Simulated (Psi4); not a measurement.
# Interaction calculation, with input and output: AlNHO₃ (charge −1) (part 1 of 2)

AlNHO₃, charge −1, computed with PBE0/jun-cc-pVDZ, RKS, dispersion D3(BJ) (Psi4 1.11).

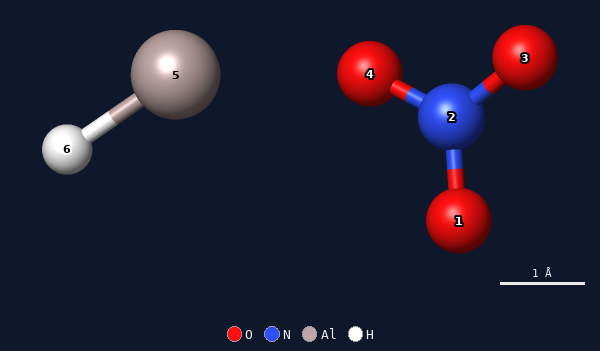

The structure as given in the input (ball-and-stick view, seen on its broad side; atoms are numbered from 1 in the order of the input). Sticks mark near contacts. Bond lengths as drawn: Al–H 1.61 Å and N–O 1.23 to 1.24 Å.

## Input (run.py)
```python
import psi4

psi4.set_memory('1600 MB')
psi4.set_num_threads(1)
psi4.core.set_output_file('psi4.out', False)

m = psi4.geometry("""
-1 1
O      0.295750     0.520330     1.080370
N     -0.005970    -0.003400     0.003140
O      0.467940    -1.101740    -0.303400
O     -0.757710     0.584820    -0.780120
--
0 1
Al     0.288660     2.643540    -2.152750
H     -0.079850     4.196100    -1.913870
symmetry c1
no_reorient
no_com
""")

options = {'basis': 'jun-cc-pVDZ', 'reference': 'rks', 'd_convergence': 0.001, 'diis': False, 'maxiter': 100}
psi4.set_options(options)

E, wfn = psi4.energy("pbe0-d3bj", bsse_type=['cp', 'nocp'], return_wfn=True)
print('E =', round(E, 9))
```

Machine: 1 thread of Intel Xeon @ 2.60GHz (Ice Lake), 24 GiB of memory available, shared host.

Command:
```bash
python run.py
```

## What the program printed
```
Psi4 1.11 release

   => Loading Basis Set <=

    Name: JUN-CC-PVDZ
    Role: ORBITAL
    Keyword: BASIS

   => PBE0-D3(BJ): Empirical Dispersion <=

        s6 =       1.000000
        s8 =       1.217700
        a1 =       0.414500
        a2 =       4.859300

         ---------------------------------------------------------
                                   SCF
                              RKS Reference
                        1 Threads,   1525 MiB Core
         ---------------------------------------------------------

  ==> Geometry <==

    Molecular point group: c1
    Full point group: C1

    Geometry (in Bohr), charge = -1, multiplicity = 1:

       Center              X                  Y                   Z               Mass
    ------------   -----------------  -----------------  -----------------  -----------------
         O            0.558886501604     0.983281194860     2.041603414161    15.994914619570
         N           -0.011281664969    -0.006425068827     0.005933740034    14.003074004430
         O            0.884278443147    -2.081986861462    -0.573342906464    15.994914619570
         O           -1.431864382521     1.105149632690    -1.474213144992    15.994914619570

  Running in c1 symmetry.

  Rotational constants: A =      0.46083  B =      0.46062  C =      0.23037 [cm^-1]
  Rotational constants: A =  13815.29382  B =  13809.18565  C =   6906.32798 [MHz]
  Nuclear repulsion =  119.490016718016122

  Charge       = -1
  Multiplicity = 1
  Electrons    = 32
  Nalpha       = 16
  Nbeta        = 16

  ==> Algorithm <==

  SCF Algorithm Type is DF.
  DIIS disabled.
  MOM disabled.
  Fractional occupation disabled.
  Guess Type is SAD.
  Energy threshold   = 1.00e-06
  Density threshold  = 1.00e-03
  Integral threshold = 1.00e-12

  ==> Primary Basis <==

  Basis Set: JUN-CC-PVDZ
    Blend: JUN-CC-PVDZ
    Number of shells: 32
    Number of basis functions: 72
    Number of Cartesian functions: 76
    Spherical Harmonics?: true
    Max angular momentum: 2

  ==> DFT Potential <==

   => LibXC <=

    Version 7.1.2

   => Composite Functional: PBE0-D3BJ2B <=

    PBE0-d3bj2b Hyb-GGA Exchange-Correlation Functional

    Deriv               =              1
    GGA                 =           TRUE
    Meta                =          FALSE

    Exchange Hybrid     =           TRUE
    MP2 Hybrid          =          FALSE

   => Exchange Functionals <=

    0.7500   Perdew, Burke & Ernzerhof

   => Exact (HF) Exchange <=

    0.2500               HF

   => Correlation Functionals <=

    1.0000   Perdew, Burke & Ernzerhof

   => LibXC Density Thresholds  <==

    XC_HYB_GGA_XC_PBEH:  1.00E-15

   => Molecular Quadrature <=

    Radial Scheme          =       TREUTLER
    Pruning Scheme         =           NONE
    Nuclear Scheme         =       TREUTLER

    Blocking Scheme        =         OCTREE
    BS radius alpha        =              1
    Pruning alpha          =              1
    Radial Points          =             75
    Spherical Points       =            302
    Total Points           =          88340
    Total Blocks           =            720
    Max Points             =            256
    Max Functions          =             72
    Weights Tolerance      =       1.00E-15

   => Loading Basis Set <=

    Name: (JUN-CC-PVDZ AUX)
    Role: JKFIT
    Keyword: DF_BASIS_SCF

  ==> Integral Setup <==

  DFHelper Memory: AOs need 0.014 GiB; user supplied 0.946 GiB.
  SCF_SUBTYPE=INCORE selected. In-core MEM_DF algorithm will be used.
  Using in-core AOs.

  ==> MemDFJK: Density-Fitted J/K Matrices <==

    J tasked:                   Yes
    K tasked:                   Yes
    wK tasked:                   No
    Memory [MiB]:               968
    Algorithm:                 Core
    Schwarz Cutoff:           1E-12
    Mask sparsity (%):       0.0000
    Fitting Condition:        1E-10

   => Auxiliary Basis Set <=

  Basis Set: (JUN-CC-PVDZ AUX)
    Blend: JUN-CC-PVDZ-JKFIT
    Number of shells: 108
    Number of basis functions: 316
    Number of Cartesian functions: 364
    Spherical Harmonics?: true
    Max angular momentum: 3

  Cached 100.0% of DFT collocation blocks in 0.172 [GiB].

  Minimum eigenvalue in the overlap matrix is 2.3220726778E-03.
  Reciprocal condition number of the overlap matrix is 3.5819486196E-04.
    Using symmetric orthogonalization.

  ==> Pre-Iterations <==

  SCF Guess: Superposition of Atomic Densities via on-the-fly atomic UHF (no occupation information).

   -------------------------
    Irrep   Nso     Nmo
   -------------------------
     A         72      72
   -------------------------
    Total      72      72
   -------------------------

  ==> Iterations <==

                           Total Energy        Delta E     RMS |[F,P]|

   @DF-RKS iter SAD:  -279.77471042242536   -2.79775e+02   0.00000e+00
   @DF-RKS iter   1:  -279.87552588035419   -1.00815e-01   1.13981e-02 ADIIS
   @DF-RKS iter   2:  -279.64406399604769    2.31462e-01   1.61264e-02 ADIIS
   @DF-RKS iter   3:  -280.11589349675234   -4.71830e-01   1.98649e-03 ADIIS
   @DF-RKS iter   4:  -280.11344758404800    2.44591e-03   2.33711e-03 ADIIS
   @DF-RKS iter   5:  -280.12313953650613   -9.69195e-03   4.89328e-04 ADIIS
   @DF-RKS iter   6:  -280.12241907424254    7.20462e-04   8.05218e-04 ADIIS
   @DF-RKS iter   7:  -280.12352146254750   -1.10239e-03   1.55540e-04 ADIIS
   @DF-RKS iter   8:  -280.12356302477849   -4.15622e-05   1.54694e-05
   @DF-RKS iter   9:  -280.12356232493221    6.99846e-07   2.53191e-05
  Energy and wave function converged.

  ==> Post-Iterations <==

   Electrons on quadrature grid:
      Ntotal   =   31.9999989292 ; deviation = -1.071e-06

    Orbital Energies [Eh]
    ---------------------

    Doubly Occupied:

       1A    -19.011481     2A    -19.011384     3A    -19.011160
       4A    -14.437969     5A     -1.081098     6A     -0.851742
       7A     -0.851503     8A     -0.408249     9A     -0.356712
      10A     -0.323648    11A     -0.323609    12A     -0.125827
      13A     -0.125756    14A     -0.102663    15A     -0.102527
      16A     -0.047018

    Virtual:

      17A      0.186801    18A      0.197910    19A      0.229641
      20A      0.229652    21A      0.275379    22A      0.332507
      23A      0.332544    24A      0.337583    25A      0.341420
      26A      0.341443    27A      0.393178    28A      0.399731
      29A      0.399736    30A      0.414593    31A      0.464525
      32A      0.505817    33A      0.557648    34A      0.557679
      35A      0.635989    36A      0.636252    37A      1.053123
      38A      1.167669    39A      1.167872    40A      1.257112
      41A      1.355901    42A      1.355949    43A      1.362614
      44A      1.362671    45A      1.422832    46A      1.454726
      47A      1.485980    48A      1.511856    49A      1.511878
      50A      1.776162    51A      1.776224    52A      2.109557
      53A      2.257607    54A      2.257625    55A      2.419079
      56A      2.419476    57A      2.482443    58A      2.811661
      59A      2.811809    60A      2.816762    61A      2.854169
      62A      2.854245    63A      2.855639    64A      2.969735
      65A      3.091856    66A      3.425131    67A      3.425393
      68A      3.665832    69A      3.665978    70A      3.751433
      71A      3.922298    72A      3.922633

    Final Occupation by Irrep:
              A
    DOCC [    16 ]
    NA   [    16 ]
    NB   [    16 ]

  @DF-RKS Final Energy:  -280.12356232493221

   => Energetics <=

    Nuclear Repulsion Energy =            119.4900167180161219
    One-Electron Energy =                -629.2479934290988695
    Two-Electron Energy =                 254.3567337933901058
    DFT Exchange-Correlation Energy =     -24.7210123072518826
    Empirical Dispersion Energy =          -0.0013070999876570
    VV10 Nonlocal Energy =                  0.0000000000000000
    Total Energy =                       -280.1235623249322089

Computation Completed

Properties will be evaluated at   0.000000,   0.000000,   0.000000 [a0]

Properties computed using the SCF density matrix

 Multipole Moments:

 ------------------------------------------------------------------------------------
     Multipole            Electronic (a.u.)      Nuclear  (a.u.)        Total (a.u.)
 ------------------------------------------------------------------------------------

 L = 1.  Multiply by 2.5417464519 to convert [e a0] to [Debye]
 Dipole X            :         -0.0173046            0.0114328           -0.0058717
 Dipole Y            :         -0.0099392            0.0065762           -0.0033629
 Dipole Z            :          0.0088106           -0.0060849            0.0027257
 Magnitude           :                                                    0.0072949

 ------------------------------------------------------------------------------------

	total time  =          2 seconds =       0.03 minutes

    Psi4 run time: 0:00:02.82

    -----------------------------------------------------------------------
                               Psi4 1.11 release

    h
    h
    h

    -----------------------------------------------------------------------

    Memory:     1.5 GiB
    Threads:    1
                ecpint, einsums, f̶o̶r̶t̶e̶, gauxc, gcp, g̶d̶m̶a̶, geometric, g̶p̶u̶_̶d̶f̶c̶c̶,
                i̶n̶t̶e̶g̶r̶a̶t̶o̶r̶x̶x̶, i̶p̶i̶, libefp, m̶d̶i̶, m̶p̶2̶d̶, m̶r̶c̶c̶, ooo,
                o̶p̶e̶n̶f̶e̶r̶m̶i̶o̶n̶p̶s̶i̶4̶, pcmsolver, p̶s̶i̶4̶f̶o̶c̶k̶c̶i̶, p̶s̶i̶x̶a̶s̶,
                p̶y̶e̶i̶n̶s̶u̶m̶s̶, r̶e̶s̶p̶, s̶i̶m̶i̶n̶t̶, s̶n̶s̶m̶p̶2̶,
                v̶2̶r̶d̶m̶_̶c̶a̶s̶s̶c̶f̶

  ==> Geometry <==

    Molecular point group: c1
    Full point group: C1

    Geometry (in Bohr), charge = 0, multiplicity = 1:

       Center              X                  Y                   Z               Mass
    ------------   -----------------  -----------------  -----------------  -----------------
         AL           0.545488343375     4.995566601693    -4.068107916579    26.981538530000
         H           -0.150894631118     7.929479795034    -3.616690139730     1.007825032230

  Running in c1 symmetry.

  Rotational constants: A =     11.35181  B =      0.05020  C =      0.04998 [cm^-1]
  Rotational constants: A = 340318.61549  B =   1504.98731  C =   1498.36113 [MHz]
  Nuclear repulsion =    4.263653369323675

  Charge       = 0
  Multiplicity = 1
  Electrons    = 14
  Nalpha       = 7
  Nbeta        = 7

  ==> Primary Basis <==

  Basis Set: JUN-CC-PVDZ
    Blend: JUN-CC-PVDZ
    Number of shells: 13
    Number of basis functions: 27
    Number of Cartesian functions: 28
    Spherical Harmonics?: true
    Max angular momentum: 2

   => Molecular Quadrature <=

    Radial Scheme          =       TREUTLER
    Pruning Scheme         =           NONE
    Nuclear Scheme         =       TREUTLER

    Blocking Scheme        =         OCTREE
    BS radius alpha        =              1
    Pruning alpha          =              1
    Radial Points          =             75
    Spherical Points       =            302
    Total Points           =          44870
    Total Blocks           =            399
    Max Points             =            256
    Max Functions          =             27
    Weights Tolerance      =       1.00E-15

  ==> Integral Setup <==

  DFHelper Memory: AOs need 0.001 GiB; user supplied 1.083 GiB.
  SCF_SUBTYPE=INCORE selected. In-core MEM_DF algorithm will be used.
  Using in-core AOs.

  ==> MemDFJK: Density-Fitted J/K Matrices <==

    J tasked:                   Yes
    K tasked:                   Yes
    wK tasked:                   No
    Memory [MiB]:              1108
    Algorithm:                 Core
    Schwarz Cutoff:           1E-12
    Mask sparsity (%):       0.0000
    Fitting Condition:        1E-10

   => Auxiliary Basis Set <=

  Basis Set: (JUN-CC-PVDZ AUX)
    Blend: JUN-CC-PVDZ-JKFIT
    Number of shells: 48
    Number of basis functions: 144
    Number of Cartesian functions: 165
    Spherical Harmonics?: true
    Max angular momentum: 3

  Cached 100.0% of DFT collocation blocks in 0.035 [GiB].

  Minimum eigenvalue in the overlap matrix is 3.0091778317E-02.
  Reciprocal condition number of the overlap matrix is 8.7507007746E-03.
    Using symmetric orthogonalization.

  ==> Pre-Iterations <==

  SCF Guess: Superposition of Atomic Densities via on-the-fly atomic UHF (no occupation information).

   -------------------------
    Irrep   Nso     Nmo
   -------------------------
     A         27      27
   -------------------------
    Total      27      27
   -------------------------

  ==> Iterations <==

                           Total Energy        Delta E     RMS |[F,P]|

   @DF-RKS iter SAD:  -242.48093595678199   -2.42481e+02   0.00000e+00
   @DF-RKS iter   1:  -242.83909815735760   -3.58162e-01   4.39993e-03 ADIIS
   @DF-RKS iter   2:  -242.85207458213642   -1.29764e-02   1.40181e-03 ADIIS
   @DF-RKS iter   3:  -242.85346056979094   -1.38599e-03   6.01464e-04 ADIIS
   @DF-RKS iter   4:  -242.85377492893059   -3.14359e-04   1.58130e-04 ADIIS
   @DF-RKS iter   5:  -242.85379195780726   -1.70289e-05   7.94298e-05
   @DF-RKS iter   6:  -242.85379637498735   -4.41718e-06   3.43827e-05
   @DF-RKS iter   7:  -242.85379724994706   -8.74960e-07   1.66573e-05
  Energy and wave function converged.

  ==> Post-Iterations <==

   Electrons on quadrature grid:
      Ntotal   =   13.9999978886 ; deviation = -2.111e-06

    Final Occupation by Irrep:
              A
    DOCC [     7 ]
    NA   [     7 ]
    NB   [     7 ]

  @DF-RKS Final Energy:  -242.85379724994706

   => Energetics <=

    Nuclear Repulsion Energy =              4.2636533693236753
    One-Electron Energy =                -345.8615253808542320
    Two-Electron Energy =                 112.9714459138756979
    DFT Exchange-Correlation Energy =     -14.2269696286013172
    Empirical Dispersion Energy =          -0.0004015236908687
    VV10 Nonlocal Energy =                  0.0000000000000000
    Total Energy =                       -242.8537972499470641

Computation Completed

Properties will be evaluated at   0.000000,   0.000000,   0.000000 [a0]

Properties computed using the SCF density matrix

 Multipole Moments:

 ------------------------------------------------------------------------------------
     Multipole            Electronic (a.u.)      Nuclear  (a.u.)        Total (a.u.)
 ------------------------------------------------------------------------------------

 L = 1.  Multiply by 2.5417464519 to convert [e a0] to [Debye]
 Dipole X            :         -6.9651962            6.9404538           -0.0247424
 Dipole Y            :        -72.7676040           72.8718456            0.1042416
 Dipole Z            :         56.5181319          -56.5020931            0.0160388
 Magnitude           :                                                    0.1083316

 ------------------------------------------------------------------------------------

	total time  =          1 seconds =       0.02 minutes

    Psi4 run time: 0:00:00.86

    -----------------------------------------------------------------------
                               Psi4 1.11 release

    h
    h
    h

    -----------------------------------------------------------------------

    Memory:     1.5 GiB
    Threads:    1
                ecpint, einsums, f̶o̶r̶t̶e̶, gauxc, gcp, g̶d̶m̶a̶, geometric, g̶p̶u̶_̶d̶f̶c̶c̶,
                i̶n̶t̶e̶g̶r̶a̶t̶o̶r̶x̶x̶, i̶p̶i̶, libefp, m̶d̶i̶, m̶p̶2̶d̶, m̶r̶c̶c̶, ooo,
                o̶p̶e̶n̶f̶e̶r̶m̶i̶o̶n̶p̶s̶i̶4̶, pcmsolver, p̶s̶i̶4̶f̶o̶c̶k̶c̶i̶, p̶s̶i̶x̶a̶s̶,
                p̶y̶e̶i̶n̶s̶u̶m̶s̶, r̶e̶s̶p̶, s̶i̶m̶i̶n̶t̶, s̶n̶s̶m̶p̶2̶,
                v̶2̶r̶d̶m̶_̶c̶a̶s̶s̶c̶f̶

  ==> Geometry <==

    Molecular point group: c1
    Full point group: C1

    Geometry (in Bohr), charge = -1, multiplicity = 1:
```

Cost: the Psi4 run behind this (6 atoms in its input) needed 50 s on one thread of Intel Xeon at 2.6 GHz (Ice Lake). The machine was shared, so the time is rough.
